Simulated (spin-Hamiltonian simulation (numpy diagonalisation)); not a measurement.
# Powder EPR of Cu²⁺ at 9.3 GHz

This powder spectrum is simulated, not measured: a spin Hamiltonian for Cu²⁺ in a compressed octahedron with chosen parameters was diagonalised for many field directions at 9.3 GHz.

Parameters: spin S = 1/2; g⊥ = 2.1645 and g∥ = 2.0150; A(⁶³Cu) = 31.4, 80.2 and 385 MHz along x, y and z; four neighbouring Si atoms with an isotropic coupling of 9.65 MHz and a dipolar one of 0.620 MHz to ²⁹Si; line width 1.5 mT from peak to peak.

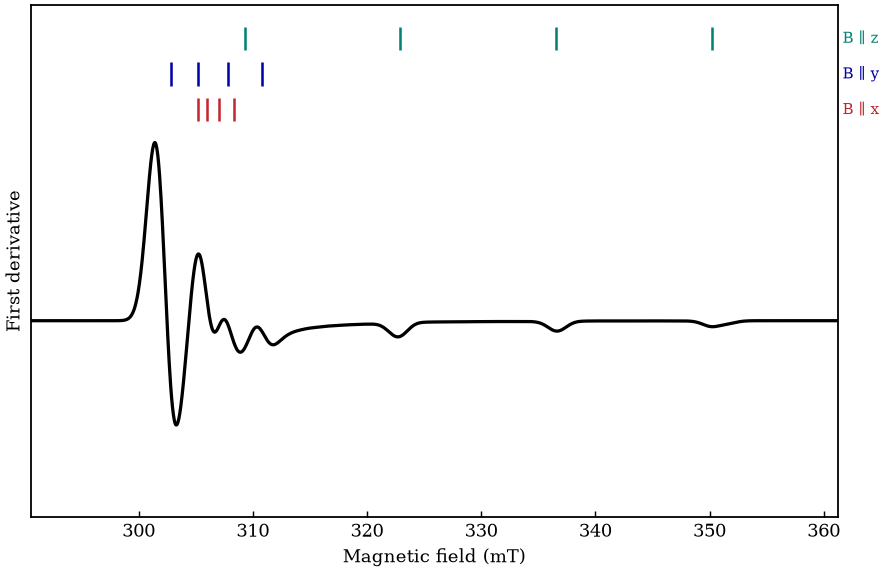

The marks above the curve show where single crystallites absorb with the field along the named axis, the nucleus included. The ⁶³Cu nucleus (spin 3/2) splits the signal into four. The widest comb belongs to crystallites whose z axis lies along the field: 309.3 to 350.2 mT in steps of 13.65 mT, which is |A| = 385 MHz at g = 2.015. Natural copper also holds ⁶⁵Cu, with the same spin and a 7 % larger coupling.
